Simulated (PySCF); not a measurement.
# TMS (C4H12Si): NMR shifts at several levels of theory, part 2 of 2

PySCF 2.14.0. Atoms count from 0.

## Step 8: Shielding tensors: X3LYP/6-311+G(2d,p)

What the job is given:

```
{"job": {"kind": "nmr", "xc": "X3LYP", "basis": "6-311+G(2d,p)", "pop": false}, "charge": 0, "multiplicity": 1}
C     -0.406572    -1.213421    -1.419378
Si    -0.001168    -0.000673    -0.001754
C      0.008130     1.785545    -0.675355
C     -1.319794    -0.154927     1.370252
C      1.716091    -0.415535     0.721562
H     -1.379676    -1.003559    -1.853159
H     -0.418731    -2.241638    -1.070248
H      0.327027    -1.147965    -2.217335
H      0.242457     2.501867     0.106393
H     -0.958122     2.057909    -1.089187
H      0.746490     1.907664    -1.462097
H     -2.312057     0.075313     0.994143
H     -1.350945    -1.160472     1.779082
H     -1.116988     0.525824     2.191677
H      1.746276    -1.426357     1.117085
H      2.493128    -0.336762    -0.032799
H      1.977455     0.259220     1.531210
```

Method: GIAO X3LYP/6-311+G(2d,p) NMR shielding, non-relativistic, gas phase.

Standard output:

```text
coarse grid: 13408 points
cycle   1  E = -449.0266378635  dE = -8.240e-04  |g| = 6.767e-01  |ddm| = 2.994e+00
cycle   2  E = -448.9824299385  dE =  4.421e-02  |g| = 7.820e-01  |ddm| = 1.014e+00
cycle   3  E = -449.1408448298  dE = -1.584e-01  |g| = 2.274e-02  |ddm| = 5.892e-01
cycle   4  E = -449.1409292651  dE = -8.444e-05  |g| = 1.639e-02  |ddm| = 4.018e-02
cycle   5  E = -449.1410012404  dE = -7.198e-05  |g| = 3.285e-04  |ddm| = 1.587e-02
cycle   6  E = -449.1410012803  dE = -3.994e-08  |g| = 7.212e-05  |ddm| = 8.520e-04
final grid: 121224 points
cycle   7  E = -449.1386830821  dE = -4.633e-05  |g| = 7.373e-03  |ddm| = 4.646e-02
cycle   8  E = -449.1386774184  dE =  5.664e-06  |g| = 8.778e-03  |ddm| = 1.162e-02
cycle   9  E = -449.1386967598  dE = -1.934e-05  |g| = 1.274e-04  |ddm| = 6.064e-03
cycle  10  E = -449.1386967623  dE = -2.499e-09  |g| = 5.441e-05  |ddm| = 1.841e-04
cycle  11  E = -449.1386967627  dE = -4.461e-10  |g| = 1.849e-05  |ddm| = 5.623e-05
converged SCF energy = -449.1386967627

GIAO shielding tensors (ppm)
atom      isotropic    diamagn.    paramagn.     s11        s22        s33       span
  0 C      184.549     247.123     -62.574    181.130    181.218    191.299     10.170
  1 Si     326.345     881.887    -555.542    326.017    326.324    326.693      0.677
  2 C      184.513     247.160     -62.647    181.071    181.175    191.293     10.222
  3 C      184.516     247.140     -62.624    181.098    181.144    191.306     10.208
  4 C      184.513     247.151     -62.638    181.057    181.180    191.303     10.247
  5 H       32.129      31.381       0.748     28.436     29.763     38.187      9.751
  6 H       32.126      31.378       0.748     28.431     29.755     38.191      9.761
  7 H       32.131      31.386       0.745     28.441     29.767     38.184      9.743
  8 H       32.133      31.404       0.729     28.444     29.769     38.186      9.741
  9 H       32.131      31.398       0.733     28.446     29.760     38.187      9.741
 10 H       32.133      31.400       0.733     28.446     29.766     38.188      9.742
 11 H       32.134      31.394       0.740     28.442     29.761     38.197      9.755
 12 H       32.129      31.393       0.737     28.440     29.757     38.191      9.751
 13 H       32.130      31.400       0.730     28.446     29.772     38.174      9.728
 14 H       32.131      31.401       0.731     28.446     29.759     38.189      9.743
 15 H       32.133      31.398       0.735     28.442     29.763     38.192      9.750
 16 H       32.135      31.407       0.728     28.448     29.773     38.183      9.735
```

Wall time 16 s (1 thread, shared host).

In short: δ C0 0.0, Si1 0.0, H5 0.00 ppm (means over like atoms).

## Step 9: NMR shieldings: PW91/6-311+G(2d,p)

Same as in step 8 but for these lines:

```diff
@@ -1,2 +1,2 @@
-{"job": {"kind": "nmr", "xc": "X3LYP", "basis": "6-311+G(2d,p)", "pop": false}, "charge": 0, "multiplicity": 1}
+{"job": {"kind": "nmr", "xc": "PW91", "basis": "6-311+G(2d,p)", "pop": false}, "charge": 0, "multiplicity": 1}
 C     -0.406572    -1.213421    -1.419378
```

Method: GIAO PW91/6-311+G(2d,p) NMR shielding, non-relativistic, gas phase.

Standard output:

```text
coarse grid: 13408 points
cycle   1  E = -448.9500149207  dE = -2.915e-02  |g| = 8.801e-01  |ddm| = 3.031e+00
cycle   2  E = -448.6740851923  dE =  2.759e-01  |g| = 1.307e+00  |ddm| = 1.674e+00
cycle   3  E = -449.1472689730  dE = -4.732e-01  |g| = 5.365e-02  |ddm| = 1.151e+00
cycle   4  E = -449.1477359125  dE = -4.669e-04  |g| = 3.971e-02  |ddm| = 8.757e-02
cycle   5  E = -449.1481829037  dE = -4.470e-04  |g| = 7.623e-04  |ddm| = 4.267e-02
cycle   6  E = -449.1481829948  dE = -9.105e-08  |g| = 4.069e-04  |ddm| = 4.349e-03
final grid: 121224 points
cycle   7  E = -449.1416102675  dE = -6.522e-05  |g| = 1.182e-02  |ddm| = 7.453e-02
cycle   8  E = -449.1415626806  dE =  4.759e-05  |g| = 1.796e-02  |ddm| = 1.996e-02
cycle   9  E = -449.1416444682  dE = -8.179e-05  |g| = 3.125e-04  |ddm| = 1.243e-02
cycle  10  E = -449.1416444880  dE = -1.978e-08  |g| = 1.507e-04  |ddm| = 4.142e-04
cycle  11  E = -449.1416444942  dE = -6.229e-09  |g| = 3.708e-05  |ddm| = 1.555e-04
cycle  12  E = -449.1416444945  dE = -2.977e-10  |g| = 1.060e-05  |ddm| = 3.545e-05
converged SCF energy = -449.1416444945

GIAO shielding tensors (ppm)
atom      isotropic    diamagn.    paramagn.     s11        s22        s33       span
  0 C      184.178     247.792     -63.613    180.397    180.485    191.652     11.255
  1 Si     320.879     883.383    -562.504    320.539    320.862    321.235      0.695
  2 C      184.143     247.830     -63.687    180.338    180.444    191.647     11.308
  3 C      184.148     247.812     -63.664    180.368    180.414    191.662     11.293
  4 C      184.144     247.820     -63.676    180.324    180.450    191.658     11.334
  5 H       31.932      31.246       0.686     28.235     29.585     37.976      9.741
  6 H       31.929      31.244       0.686     28.230     29.577     37.980      9.750
  7 H       31.934      31.250       0.684     28.241     29.589     37.973      9.732
  8 H       31.937      31.267       0.670     28.244     29.592     37.975      9.731
  9 H       31.934      31.263       0.672     28.245     29.583     37.976      9.731
 10 H       31.937      31.265       0.672     28.245     29.588     37.977      9.732
 11 H       31.937      31.259       0.678     28.241     29.583     37.987      9.745
 12 H       31.933      31.258       0.674     28.239     29.579     37.980      9.741
 13 H       31.934      31.264       0.671     28.246     29.594     37.963      9.717
 14 H       31.935      31.266       0.669     28.246     29.581     37.978      9.732
 15 H       31.936      31.262       0.674     28.242     29.585     37.981      9.740
 16 H       31.939      31.270       0.669     28.248     29.595     37.972      9.724
```

It took 23 s on 1 thread, shared host.

In short: δ C0 0.0, Si1 0.0, H5 0.00 ppm (means over like atoms).

## Step 10: Nuclear shieldings: HF/def2-SVP

Same as in step 9 but for these lines:

```diff
@@ -1,2 +1,2 @@
-{"job": {"kind": "nmr", "xc": "PW91", "basis": "6-311+G(2d,p)", "pop": false}, "charge": 0, "multiplicity": 1}
+{"job": {"kind": "nmr", "xc": "HF", "basis": "def2-SVP", "pop": false}, "charge": 0, "multiplicity": 1}
 C     -0.406572    -1.213421    -1.419378
```

With the program's defaults for keys left out, this is: GIAO HF/def2-SVP NMR shielding, non-relativistic, gas phase.

Standard output:

```text
final grid: 121224 points
cycle   1  E = -447.1814510443  dE =  3.085e-01  |g| = 3.433e-01  |ddm| = 3.570e+00
cycle   2  E = -447.2259899323  dE = -4.454e-02  |g| = 8.398e-02  |ddm| = 4.666e-01
cycle   3  E = -447.2293806940  dE = -3.391e-03  |g| = 9.403e-03  |ddm| = 1.706e-01
cycle   4  E = -447.2294230526  dE = -4.236e-05  |g| = 3.073e-03  |ddm| = 1.944e-02
cycle   5  E = -447.2294266535  dE = -3.601e-06  |g| = 5.399e-04  |ddm| = 5.746e-03
cycle   6  E = -447.2294268452  dE = -1.917e-07  |g| = 1.010e-04  |ddm| = 1.318e-03
cycle   7  E = -447.2294268525  dE = -7.255e-09  |g| = 1.286e-05  |ddm| = 2.942e-04
cycle   8  E = -447.2294268526  dE = -1.100e-10  |g| = 4.182e-06  |ddm| = 4.071e-05
converged SCF energy = -447.2294268526

GIAO shielding tensors (ppm)
atom      isotropic    diamagn.    paramagn.     s11        s22        s33       span
  0 C      201.948     247.739     -45.791    200.096    200.174    205.573      5.477
  1 Si     444.778     879.434    -434.656    444.539    444.745    445.051      0.511
  2 C      201.910     247.752     -45.842    200.036    200.129    205.564      5.527
  3 C      201.911     247.733     -45.822    200.056    200.103    205.575      5.519
  4 C      201.909     247.740     -45.831    200.025    200.129    205.574      5.548
  5 H       32.332      31.597       0.735     27.982     29.493     39.521     11.540
  6 H       32.329      31.593       0.736     27.976     29.485     39.526     11.550
  7 H       32.333      31.602       0.731     27.985     29.497     39.517     11.532
  8 H       32.336      31.616       0.719     27.987     29.499     39.520     11.533
  9 H       32.334      31.609       0.725     27.990     29.491     39.521     11.532
 10 H       32.337      31.613       0.724     27.990     29.497     39.523     11.532
 11 H       32.337      31.607       0.730     27.988     29.491     39.531     11.544
 12 H       32.332      31.603       0.729     27.984     29.488     39.525     11.540
 13 H       32.333      31.613       0.720     27.989     29.502     39.509     11.520
 14 H       32.334      31.611       0.724     27.991     29.489     39.523     11.532
 15 H       32.336      31.610       0.726     27.988     29.495     39.527     11.540
 16 H       32.337      31.619       0.718     27.991     29.503     39.517     11.526
```

It took 3.4 s on 1 thread, shared host.

This run: δ C0 0.0, Si1 0.0, H5 0.00 ppm (means over like atoms).

## Step 11: Nuclear shieldings: LDA/def2-SVP

Same as in step 10 but for these lines:

```diff
@@ -1,2 +1,2 @@
-{"job": {"kind": "nmr", "xc": "HF", "basis": "def2-SVP", "pop": false}, "charge": 0, "multiplicity": 1}
+{"job": {"kind": "nmr", "xc": "LDA", "basis": "def2-SVP", "pop": false}, "charge": 0, "multiplicity": 1}
 C     -0.406572    -1.213421    -1.419378
```

With the program's defaults for keys left out, this is: GIAO LDA/def2-SVP NMR shielding, non-relativistic, gas phase.

Standard output:

```text
coarse grid: 13408 points
cycle   1  E = -446.0020533912  dE = -3.921e-02  |g| = 8.211e-01  |ddm| = 3.868e+00
cycle   2  E = -445.7570175804  dE =  2.450e-01  |g| = 1.228e+00  |ddm| = 2.107e+00
cycle   3  E = -446.1871029026  dE = -4.301e-01  |g| = 2.404e-02  |ddm| = 1.335e+00
cycle   4  E = -446.1872025151  dE = -9.961e-05  |g| = 1.691e-02  |ddm| = 5.928e-02
cycle   5  E = -446.1872931935  dE = -9.068e-05  |g| = 6.843e-04  |ddm| = 2.515e-02
cycle   6  E = -446.1872933080  dE = -1.145e-07  |g| = 2.184e-04  |ddm| = 8.932e-04
final grid: 121224 points
cycle   7  E = -446.2670362506  dE = -3.455e-05  |g| = 5.212e-03  |ddm| = 2.748e-02
cycle   8  E = -446.2670264867  dE =  9.764e-06  |g| = 7.991e-03  |ddm| = 1.200e-02
cycle   9  E = -446.2670433641  dE = -1.688e-05  |g| = 1.258e-04  |ddm| = 7.563e-03
cycle  10  E = -446.2670433672  dE = -3.072e-09  |g| = 8.031e-05  |ddm| = 2.264e-04
cycle  11  E = -446.2670433689  dE = -1.726e-09  |g| = 2.027e-05  |ddm| = 1.038e-04
cycle  12  E = -446.2670433690  dE = -1.100e-10  |g| = 4.232e-06  |ddm| = 2.427e-05
converged SCF energy = -446.2670433690

GIAO shielding tensors (ppm)
atom      isotropic    diamagn.    paramagn.     s11        s22        s33       span
  0 C      193.336     247.121     -53.785    189.792    189.887    200.329     10.537
  1 Si     384.365     883.917    -499.552    384.078    384.346    384.672      0.594
  2 C      193.289     247.128     -53.838    189.723    189.829    200.316     10.593
  3 C      193.296     247.111     -53.815    189.753    189.804    200.332     10.579
  4 C      193.290     247.116     -53.825    189.709    189.834    200.327     10.618
  5 H       31.305      30.447       0.859     27.246     28.666     38.004     10.758
  6 H       31.303      30.444       0.859     27.241     28.658     38.009     10.768
  7 H       31.307      30.451       0.856     27.251     28.670     38.001     10.750
  8 H       31.310      30.463       0.847     27.254     28.672     38.004     10.750
  9 H       31.308      30.457       0.851     27.255     28.664     38.003     10.747
 10 H       31.310      30.460       0.850     27.255     28.669     38.005     10.750
 11 H       31.310      30.454       0.856     27.252     28.664     38.014     10.762
 12 H       31.306      30.452       0.854     27.249     28.661     38.007     10.758
 13 H       31.307      30.461       0.847     27.256     28.675     37.992     10.736
 14 H       31.308      30.458       0.850     27.256     28.662     38.005     10.749
 15 H       31.309      30.457       0.852     27.252     28.667     38.009     10.758
 16 H       31.312      30.466       0.846     27.258     28.675     38.001     10.743
```

Wall time 8.9 s (1 thread, shared host).

Key values: δ C0 0.0, Si1 0.0, H5 0.00 ppm (means over like atoms).

## Step 12: NMR shieldings: PBE/def2-SVP

Same as in step 11 but for these lines:

```diff
@@ -1,2 +1,2 @@
-{"job": {"kind": "nmr", "xc": "LDA", "basis": "def2-SVP", "pop": false}, "charge": 0, "multiplicity": 1}
+{"job": {"kind": "nmr", "xc": "PBE", "basis": "def2-SVP", "pop": false}, "charge": 0, "multiplicity": 1}
 C     -0.406572    -1.213421    -1.419378
```

With the program's defaults for keys left out, this is: GIAO PBE/def2-SVP NMR shielding, non-relativistic, gas phase.

Standard output:

```text
coarse grid: 13408 points
cycle   1  E = -448.3289484832  dE = -5.325e-02  |g| = 7.855e-01  |ddm| = 3.867e+00
cycle   2  E = -448.1264079955  dE =  2.025e-01  |g| = 1.141e+00  |ddm| = 2.041e+00
cycle   3  E = -448.4995087548  dE = -3.731e-01  |g| = 2.531e-02  |ddm| = 1.269e+00
cycle   4  E = -448.4996043103  dE = -9.556e-05  |g| = 1.878e-02  |ddm| = 6.140e-02
cycle   5  E = -448.4997163677  dE = -1.121e-04  |g| = 5.587e-04  |ddm| = 2.761e-02
cycle   6  E = -448.4997164359  dE = -6.829e-08  |g| = 2.095e-04  |ddm| = 9.256e-04
final grid: 121224 points
cycle   7  E = -448.5791097523  dE = -1.380e-05  |g| = 1.469e-02  |ddm| = 3.250e-02
cycle   8  E = -448.5790383729  dE =  7.138e-05  |g| = 2.195e-02  |ddm| = 3.505e-02
cycle   9  E = -448.5791671113  dE = -1.287e-04  |g| = 1.490e-04  |ddm| = 2.131e-02
cycle  10  E = -448.5791671164  dE = -5.045e-09  |g| = 6.033e-05  |ddm| = 2.326e-04
cycle  11  E = -448.5791671173  dE = -9.071e-10  |g| = 2.099e-05  |ddm| = 8.113e-05
converged SCF energy = -448.5791671173

GIAO shielding tensors (ppm)
atom      isotropic    diamagn.    paramagn.     s11        s22        s33       span
  0 C      192.181     247.245     -55.064    189.110    189.200    198.234      9.125
  1 Si     388.691     883.647    -494.956    388.416    388.672    388.986      0.570
  2 C      192.142     247.253     -55.111    189.052    189.149    198.225      9.174
  3 C      192.145     247.236     -55.091    189.076    189.122    198.238      9.161
  4 C      192.142     247.240     -55.099    189.037    189.154    198.234      9.198
  5 H       31.679      30.984       0.694     27.778     29.105     38.154     10.376
  6 H       31.676      30.982       0.695     27.772     29.097     38.159     10.387
  7 H       31.681      30.989       0.692     27.782     29.109     38.151     10.369
  8 H       31.683      31.002       0.681     27.785     29.111     38.154     10.370
  9 H       31.681      30.995       0.686     27.786     29.103     38.153     10.367
 10 H       31.683      30.998       0.685     27.786     29.108     38.155     10.369
 11 H       31.683      30.992       0.691     27.783     29.103     38.164     10.380
 12 H       31.679      30.990       0.689     27.780     29.099     38.158     10.377
 13 H       31.681      30.999       0.682     27.786     29.113     38.142     10.356
 14 H       31.681      30.996       0.685     27.787     29.101     38.155     10.368
 15 H       31.682      30.995       0.687     27.783     29.105     38.159     10.377
 16 H       31.685      31.004       0.680     27.789     29.114     38.151     10.363
```

It took 11 s on 1 thread, shared host.

Key values: δ C0 0.0, Si1 0.0, H5 0.00 ppm (means over like atoms).

## Step 13: Comparing the runs: NMR shifts

Isotropic shieldings (ppm), means over like atoms, with basis size and wall time:

```tsv
run	C0	H5	Si1	functions	time
LC-wPBE/6-311+G(2d,p)	193.2	32.05	349.9	215	29 s
HSE06/6-311+G(2d,p)	188.3	31.98	339.1	215	32 s
revPBE/6-311+G(2d,p)	185.5	32.04	330.7	215	23 s
OLYP/6-311+G(2d,p)	186.4	32.02	339.3	215	24 s
HCTH407/6-311+G(2d,p)	186.2	31.96	335.7	215	23 s
wB97X/6-311+G(2d,p)	191.8	32.12	346.9	215	22 s
X3LYP/6-311+G(2d,p)	184.5	32.13	326.3	215	16 s
PW91/6-311+G(2d,p)	184.2	31.93	320.9	215	23 s
HF/def2-SVP	201.9	32.33	444.8	134	3.4 s
LDA/def2-SVP	193.3	31.31	384.4	134	8.9 s
PBE/def2-SVP	192.2	31.68	388.7	134	11 s
```

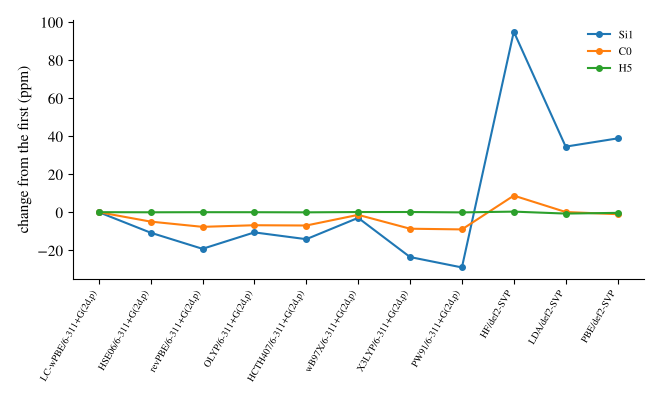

How the tabulated atoms move from run to run.

## Step 14: Summary of results

This closing draws on all 2 parts.

```
                                                                          quantity                             value
shieldings of C, H, Si (LC-wPBE/6-311+G(2d,p), a mean where the table joins atoms)  C0 193.2, H5 32.1, Si1 349.9 ppm
                                                     range of the shielding of Si1                320.9 to 444.8 ppm
```

What this shows: Single values in the summary come from the first run of each kind that ended normally (LC-wPBE/6-311+G(2d,p)), which need not be the best level. In ppm, Si1 moves most: its shielding spreads over 123.9 ppm, from 320.9 (PW91/6-311+G(2d,p)) to 444.8 (HF/def2-SVP).
